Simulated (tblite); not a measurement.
# Run report: C₉H₁₇F₃, geometry relaxation (part 1 of 2)

System: C₉H₁₇F₃.
Method: GFN2-xTB geometry optimisation, gas phase (tblite 0.8.0).

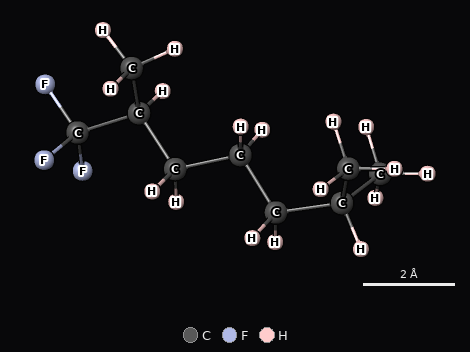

*The input geometry (ball-and-stick view, seen at a tilt).*

Results in brief

- outcome: converged
- total energy: −1147.6877 eV
- hardware: 1 CPU thread, shared host
- wall time: 0.67 s
- peak memory: 0.2 GiB

Input
```
{"job": {"xc": "GFN2-xTB", "basis": "xTB", "kind": "relax"}, "charge": 0, "multiplicity": 1}
C      2.858500     1.318900    -0.785500
C      2.689000     0.319300     0.345200
C      3.130200    -1.083600    -0.098700
C      1.276100     0.334000     0.951400
C      0.149300    -0.081200     0.009300
C     -1.217400    -0.026500     0.700700
C     -2.372300    -0.543900    -0.170000
C     -2.581600     0.314900    -1.411100
C     -3.652600    -0.604600     0.655000
F     -4.683700    -1.104000    -0.070600
F     -4.026900     0.621900     1.086400
F     -3.514000    -1.399000     1.739100
H      3.893400     1.391700    -1.083900
H      2.534000     2.319500    -0.472200
H      2.261800     1.044400    -1.662500
H      3.378400     0.621300     1.167700
H      4.178200    -1.077500    -0.390000
H      2.996400    -1.815200     0.704900
H      2.540500    -1.418400    -0.959300
H      1.269100    -0.342200     1.835400
H      1.066500     1.339400     1.350700
H      0.320600    -1.092500    -0.369100
H      0.151300     0.601200    -0.848100
H     -1.424600     0.998000     1.018000
H     -1.156400    -0.624300     1.622000
H     -2.148000    -1.570500    -0.482800
H     -2.752700     1.364400    -1.152500
H     -3.458300    -0.036700    -1.978800
H     -1.724500     0.259400    -2.089000
```

The first line tells a small driver script what to run in tblite; the rest is the geometry in Å.

Launch command:
```bash
OMP_NUM_THREADS=1 python <driver script> task.json out
```

Output
```
step      E/eV     max force
  0   -1147.62132    0.722
  1   -1147.66467    0.335
  2   -1147.67462    0.244
  3   -1147.68000    0.091
  4   -1147.68129    0.071
  5   -1147.68244    0.072
  6   -1147.68342    0.062
  7   -1147.68416    0.050
  8   -1147.68456    0.037
  9   -1147.68456    0.037
 10   -1147.68471    0.032
 11   -1147.68510    0.031
 12   -1147.68523    0.030
 13   -1147.68559    0.032
 14   -1147.68581    0.032
 15   -1147.68608    0.032
 16   -1147.68632    0.027
 17   -1147.68656    0.025
 18   -1147.68671    0.024
 19   -1147.68679    0.019
 20   -1147.68685    0.016
 21   -1147.68690    0.013
 22   -1147.68694    0.013
 23   -1147.68698    0.014
 24   -1147.68702    0.016
 25   -1147.68706    0.014
 26   -1147.68711    0.014
 27   -1147.68716    0.014
 28   -1147.68721    0.013
 29   -1147.68726    0.015
 30   -1147.68729    0.011
 31   -1147.68731    0.010
 32   -1147.68732    0.009
 33   -1147.68733    0.007
 34   -1147.68735    0.007
 35   -1147.68736    0.009
 36   -1147.68738    0.008
 37   -1147.68739    0.007
 38   -1147.68740    0.007
 39   -1147.68742    0.006
 40   -1147.68743    0.009
 41   -1147.68744    0.009
 42   -1147.68746    0.008
 43   -1147.68747    0.010
 44   -1147.68749    0.011
 45   -1147.68751    0.008
 46   -1147.68752    0.010
 47   -1147.68754    0.010
 48   -1147.68755    0.010
 49   -1147.68757    0.010
 50   -1147.68760    0.009
 51   -1147.68761    0.008
 52   -1147.68763    0.006
 53   -1147.68764    0.007
 54   -1147.68765    0.008
 55   -1147.68766    0.006
 56   -1147.68767    0.005
 57   -1147.68768    0.006
 58   -1147.68768    0.006
 59   -1147.68769    0.005
 60   -1147.68769    0.004
```

Trajectory as extended XYZ (Å, eV, eV/Å), 12 frames, from step=0 to step=60
```
29
Properties=species:S:1:pos:R:3:forces:R:3 step=0 energy=-1147.62132
C     2.8585    1.3189   -0.7855   -0.5280   0.4200  -0.1880
C     2.6890    0.3193    0.3452    0.3980  -0.2080   0.5570
C     3.1302   -1.0836   -0.0987   -0.3700  -0.0660  -0.0700
C     1.2761    0.3340    0.9514   -0.0490  -0.2390   0.6800
C     0.1493   -0.0812    0.0093   -0.0990   0.1690  -0.3210
C    -1.2174   -0.0265    0.7007    0.1990  -0.0690   0.4020
C    -2.3723   -0.5439   -0.1700    0.4400   0.0010  -0.0750
C    -2.5816    0.3149   -1.4111   -0.4270   0.1380  -0.5520
C    -3.6526   -0.6046    0.6550    0.0480   0.1050  -0.2040
F    -4.6837   -1.1040   -0.0706    0.2690   0.2050   0.4490
F    -4.0269    0.6219    1.0864   -0.0260  -0.5780  -0.0210
F    -3.5140   -1.3990    1.7391   -0.2370   0.3410  -0.3040
H     3.8934    1.3917   -1.0839    0.2290  -0.0630  -0.0850
H     2.5340    2.3195   -0.4722    0.0670  -0.2470  -0.0170
H     2.2618    1.0444   -1.6625    0.1780  -0.0310   0.1910
H     3.3784    0.6213    1.1677   -0.3110  -0.0770  -0.3460
H     4.1782   -1.0775   -0.3900   -0.0400   0.0240   0.0270
H     2.9964   -1.8152    0.7049    0.0420   0.2180  -0.1310
H     2.5405   -1.4184   -0.9593    0.1560   0.0870   0.1660
H     1.2691   -0.3422    1.8354    0.0330   0.2510  -0.4690
H     1.0665    1.3394    1.3507    0.0590  -0.1950  -0.2360
H     0.3206   -1.0925   -0.3691    0.0100   0.0570   0.0990
H     0.1513    0.6012   -0.8481   -0.0450  -0.1130   0.1130
H    -1.4246    0.9980    1.0180   -0.0420   0.0420  -0.1150
H    -1.1564   -0.6243    1.6220   -0.0710   0.0030  -0.2000
H    -2.1480   -1.5705   -0.4828   -0.0780  -0.0210   0.0600
H    -2.7527    1.3644   -1.1525    0.0660  -0.2300   0.0480
H    -3.4583   -0.0367   -1.9788    0.2750   0.1090   0.2460
H    -1.7245    0.2594   -2.0890   -0.1470  -0.0330   0.2960
29
Properties=species:S:1:pos:R:3:forces:R:3 step=5 energy=-1147.68244
C     2.8500    1.3237   -0.7832   -0.0280   0.0200  -0.0140
C     2.6907    0.3152    0.3539    0.0270  -0.0040   0.0290
C     3.1205   -1.0799   -0.0994   -0.0180  -0.0090  -0.0100
C     1.2773    0.3267    0.9597   -0.0010  -0.0050   0.0350
C     0.1519   -0.0762    0.0076   -0.0110  -0.0010  -0.0230
C    -1.2073   -0.0239    0.7073   -0.0060  -0.0030  -0.0010
C    -2.3525   -0.5405   -0.1779   -0.0210  -0.0160   0.0230
C    -2.5896    0.3166   -1.4204   -0.0040   0.0050  -0.0220
C    -3.6362   -0.5990    0.6414   -0.0440   0.0120   0.0360
F    -4.6740   -1.0957   -0.0551    0.0440   0.0090  -0.0560
F    -4.0306    0.6021    1.0890    0.0330   0.0460  -0.0120
F    -3.5230   -1.3830    1.7270    0.0620  -0.0130   0.0130
H     3.8931    1.3858   -1.0859    0.0000  -0.0200   0.0100
H     2.5318    2.3153   -0.4676   -0.0130  -0.0210   0.0170
H     2.2671    1.0369   -1.6552   -0.0100  -0.0370   0.0180
H     3.3705    0.6208    1.1592   -0.0100   0.0040   0.0070
H     4.1696   -1.0745   -0.3871   -0.0010   0.0260  -0.0020
H     2.9962   -1.8045    0.7023   -0.0260   0.0250   0.0140
H     2.5422   -1.4128   -0.9574   -0.0250   0.0230  -0.0120
H     1.2688   -0.3441    1.8235   -0.0020  -0.0180  -0.0380
H     1.0705    1.3321    1.3359    0.0130   0.0090  -0.0250
H     0.3215   -1.0885   -0.3610    0.0110  -0.0180   0.0150
H     0.1476    0.6005   -0.8460   -0.0010   0.0100  -0.0030
H    -1.4273    1.0027    1.0099    0.0060   0.0020  -0.0230
H    -1.1612   -0.6318    1.6154   -0.0120  -0.0010  -0.0380
H    -2.1495   -1.5738   -0.4796    0.0350  -0.0120  -0.0010
H    -2.7512    1.3568   -1.1460   -0.0050  -0.0190   0.0320
H    -3.4592   -0.0368   -1.9715    0.0050  -0.0020   0.0410
H    -1.7276    0.2580   -2.0771    0.0050   0.0080  -0.0120
29
Properties=species:S:1:pos:R:3:forces:R:3 step=10 energy=-1147.68471
C     2.8477    1.3231   -0.7819   -0.0050  -0.0120   0.0020
C     2.6908    0.3154    0.3554   -0.0040  -0.0030   0.0140
C     3.1176   -1.0786   -0.1003    0.0010   0.0030   0.0040
C     1.2775    0.3256    0.9596   -0.0130   0.0080  -0.0010
C     0.1525   -0.0760    0.0063   -0.0040  -0.0070  -0.0080
C    -1.2067   -0.0231    0.7052   -0.0020  -0.0050  -0.0080
C    -2.3509   -0.5416   -0.1780    0.0060   0.0010  -0.0050
C    -2.5893    0.3156   -1.4201    0.0000   0.0000   0.0070
C    -3.6342   -0.5967    0.6422    0.0200  -0.0050  -0.0080
F    -4.6675   -1.0933   -0.0605    0.0110   0.0080   0.0040
F    -4.0270    0.6061    1.0884    0.0280  -0.0050  -0.0150
F    -3.5163   -1.3815    1.7270    0.0050   0.0070   0.0000
H     3.8909    1.3819   -1.0844   -0.0010   0.0070   0.0040
H     2.5283    2.3131   -0.4639   -0.0100  -0.0080  -0.0110
H     2.2656    1.0296   -1.6517   -0.0210  -0.0070   0.0050
H     3.3694    0.6218    1.1607    0.0010  -0.0030   0.0130
H     4.1669   -1.0704   -0.3868   -0.0010  -0.0030  -0.0080
H     2.9919   -1.7997    0.7043   -0.0180  -0.0030  -0.0100
H     2.5381   -1.4081   -0.9592   -0.0080   0.0150   0.0110
H     1.2680   -0.3496    1.8191   -0.0070   0.0120  -0.0060
H     1.0728    1.3327    1.3304   -0.0050   0.0030   0.0250
H     0.3232   -1.0898   -0.3574    0.0020  -0.0080  -0.0150
H     0.1468    0.6018   -0.8464    0.0110  -0.0100  -0.0100
H    -1.4270    1.0042    1.0051    0.0080  -0.0100  -0.0030
H    -1.1637   -0.6342    1.6103    0.0080   0.0160   0.0040
H    -2.1448   -1.5753   -0.4786    0.0090   0.0070   0.0070
H    -2.7521    1.3540   -1.1395    0.0000  -0.0090   0.0090
H    -3.4614   -0.0382   -1.9659    0.0110   0.0020   0.0080
H    -1.7271    0.2591   -2.0775   -0.0230   0.0100  -0.0090
29
Properties=species:S:1:pos:R:3:forces:R:3 step=16 energy=-1147.68632
C     2.8431    1.3205   -0.7803   -0.0070   0.0020   0.0110
C     2.6899    0.3169    0.3608   -0.0060  -0.0120   0.0130
C     3.1138   -1.0770   -0.0981   -0.0090  -0.0030  -0.0040
C     1.2757    0.3270    0.9610   -0.0100  -0.0110   0.0070
C     0.1562   -0.0775    0.0024   -0.0110   0.0000   0.0060
C    -1.2016   -0.0233    0.7025   -0.0130   0.0000  -0.0120
C    -2.3441   -0.5450   -0.1801    0.0010   0.0080  -0.0150
C    -2.5895    0.3160   -1.4191    0.0010  -0.0080   0.0010
C    -3.6263   -0.5972    0.6407    0.0230   0.0010  -0.0110
F    -4.6619   -1.0914   -0.0603    0.0110   0.0120   0.0200
F    -4.0105    0.6104    1.0819   -0.0020  -0.0220   0.0020
F    -3.5104   -1.3791    1.7278   -0.0030   0.0150  -0.0040
H     3.8857    1.3830   -1.0837   -0.0040  -0.0010  -0.0090
H     2.5195    2.3105   -0.4684   -0.0100   0.0130   0.0100
H     2.2573    1.0214   -1.6458    0.0070  -0.0120  -0.0030
H     3.3675    0.6214    1.1676    0.0100   0.0110  -0.0030
H     4.1624   -1.0720   -0.3882   -0.0110  -0.0030   0.0110
H     2.9831   -1.8030    0.7013    0.0000   0.0100  -0.0010
H     2.5306   -1.3983   -0.9573   -0.0050   0.0010  -0.0070
H     1.2618   -0.3486    1.8198    0.0050  -0.0140  -0.0020
H     1.0676    1.3317    1.3385   -0.0010  -0.0040  -0.0240
H     0.3258   -1.0918   -0.3622    0.0130   0.0030   0.0210
H     0.1513    0.5961   -0.8538    0.0040   0.0080   0.0120
H    -1.4224    1.0045    1.0003    0.0060   0.0010  -0.0170
H    -1.1580   -0.6283    1.6119    0.0090  -0.0020  -0.0170
H    -2.1357   -1.5786   -0.4795    0.0030   0.0170  -0.0050
H    -2.7535    1.3528   -1.1312    0.0010  -0.0260  -0.0070
H    -3.4637   -0.0389   -1.9613    0.0060   0.0110   0.0150
H    -1.7337    0.2659   -2.0854   -0.0090   0.0050   0.0150
29
Properties=species:S:1:pos:R:3:forces:R:3 step=21 energy=-1147.68690
C     2.8397    1.3201   -0.7780   -0.0020  -0.0010  -0.0030
C     2.6887    0.3171    0.3638    0.0020  -0.0020  -0.0040
C     3.1101   -1.0765   -0.0978    0.0010  -0.0020   0.0010
C     1.2743    0.3257    0.9627    0.0090   0.0030   0.0030
C     0.1575   -0.0782    0.0016    0.0130  -0.0010   0.0010
C    -1.2000   -0.0228    0.6994    0.0050   0.0010   0.0000
C    -2.3408   -0.5458   -0.1823   -0.0050  -0.0010  -0.0030
C    -2.5896    0.3152   -1.4190   -0.0040   0.0080  -0.0060
C    -3.6210   -0.5971    0.6399   -0.0080   0.0010   0.0070
F    -4.6588   -1.0896   -0.0582   -0.0030  -0.0060   0.0000
F    -4.0041    0.6107    1.0805    0.0000   0.0070   0.0060
F    -3.5064   -1.3766    1.7284    0.0110  -0.0060   0.0050
H     3.8814    1.3834   -1.0843    0.0010   0.0050   0.0060
H     2.5140    2.3105   -0.4682   -0.0060  -0.0030   0.0030
H     2.2558    1.0158   -1.6430   -0.0060   0.0010  -0.0030
H     3.3679    0.6228    1.1692   -0.0030  -0.0030  -0.0050
H     4.1587   -1.0732   -0.3867   -0.0010  -0.0010   0.0010
H     2.9788   -1.8033    0.7005   -0.0080   0.0000   0.0010
H     2.5264   -1.3943   -0.9581    0.0020  -0.0010   0.0030
H     1.2600   -0.3515    1.8204    0.0010   0.0030   0.0000
H     1.0651    1.3309    1.3370   -0.0020   0.0000   0.0040
H     0.3296   -1.0928   -0.3598    0.0020  -0.0060   0.0010
H     0.1543    0.5958   -0.8539    0.0080   0.0020   0.0010
H    -1.4198    1.0057    0.9944   -0.0020   0.0050  -0.0060
H    -1.1546   -0.6268    1.6089   -0.0050  -0.0030   0.0020
H    -2.1308   -1.5782   -0.4821    0.0010  -0.0060  -0.0070
H    -2.7546    1.3501   -1.1285   -0.0020   0.0110   0.0000
H    -3.4656   -0.0382   -1.9579   -0.0030  -0.0040  -0.0060
H    -1.7359    0.2691   -2.0872    0.0040  -0.0050  -0.0010
```

Hardware: one thread of Intel Xeon at 2.8 GHz. The machine was shared with other jobs.
